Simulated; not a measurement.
```sh
dft run in.yaml --threads 2 --pin off --events-out ev --progress --plain --max-ram 4352MiB
```

```yaml
crystal:
  periodic: [false, false, false]
  atoms:
    - {symbol: O, position_ang: [0.473506, 1.262372, -0.558093]}
    - {symbol: B, position_ang: [0.836238, -0.028699, -0.671153]}
    - {symbol: S, position_ang: [-0.144546, -1.339586, 0.081129]}
    - {symbol: O, position_ang: [-1.363673, -0.411989, 0.769685]}
    - {symbol: H, position_ang: [-0.352093, 1.346221, -0.060888]}
    - {symbol: H, position_ang: [1.805234, -0.357251, -1.285560]}
    - {symbol: H, position_ang: [-1.254666, -0.471067, 1.724878]}
basis:
  gaussian: {orbitals: def2-TZVPP}
hamiltonian: {xc: pbe, dispersion: d4}
```

What structure does this define?

The molecule is BH₃O₂S. This geometry has C1 symmetry. Coordination: 2 O bent; 1 B trigonal planar; 1 S bent.

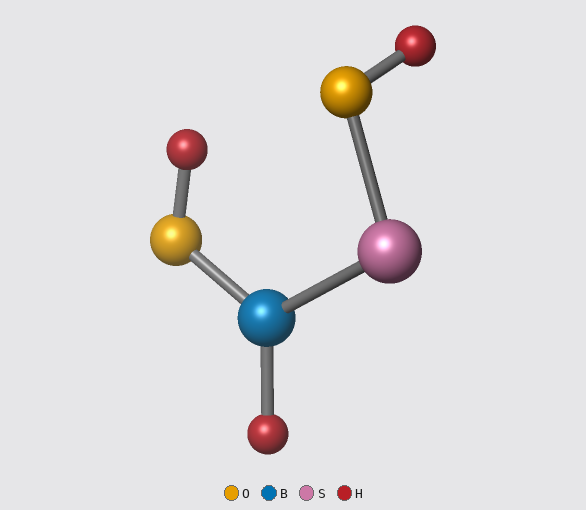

The PBE-D4/def2-TZVPP run behind this (7 atoms in its input) took 1.9 s on 2 threads of Arm Neoverse V1. The host was shared, and the program was a development build.
